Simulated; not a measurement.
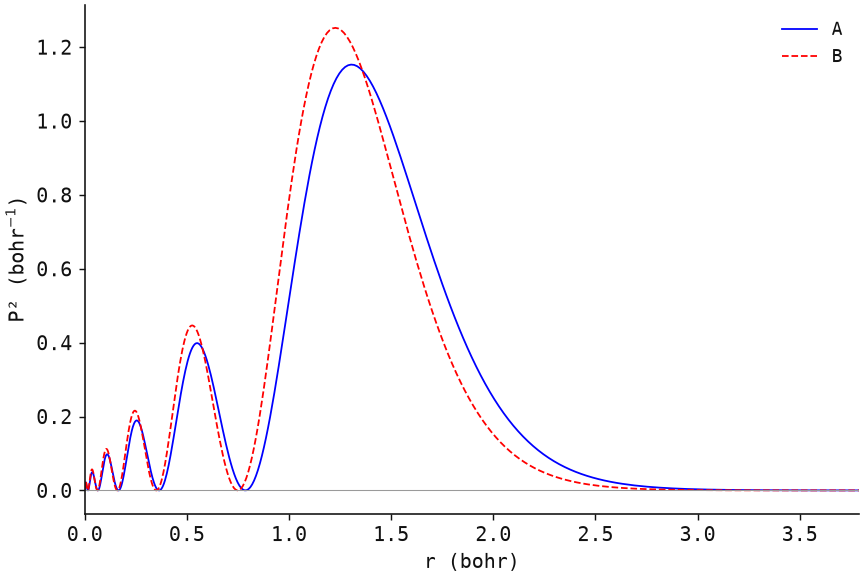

Two nuclei with the same 80 electrons, [Xe] 4f14 5d10 6s2, were computed: Np¹³⁺; Pa¹¹⁺. The calculation used the in-house radial solver at this level: scalar-relativistic Kohn-Sham, exchange-only LDA, spin-unpolarised, spherical densities, finite nucleus.

The plot shows P² of the 6s orbital in both runs (large components where relativistic).

### Assign A and B.

A is Pa¹¹⁺ (⟨r⟩ = 1.35 bohr, eigenvalue −181.8 eV); B is Np¹³⁺ (⟨r⟩ = 1.26 bohr, eigenvalue −228.4 eV). The larger nuclear charge pulls the orbital in.

Time and hardware: of two timed runs behind this, the shorter took 11 s of wall time and the longer 16 s, on one thread (processor not recorded).
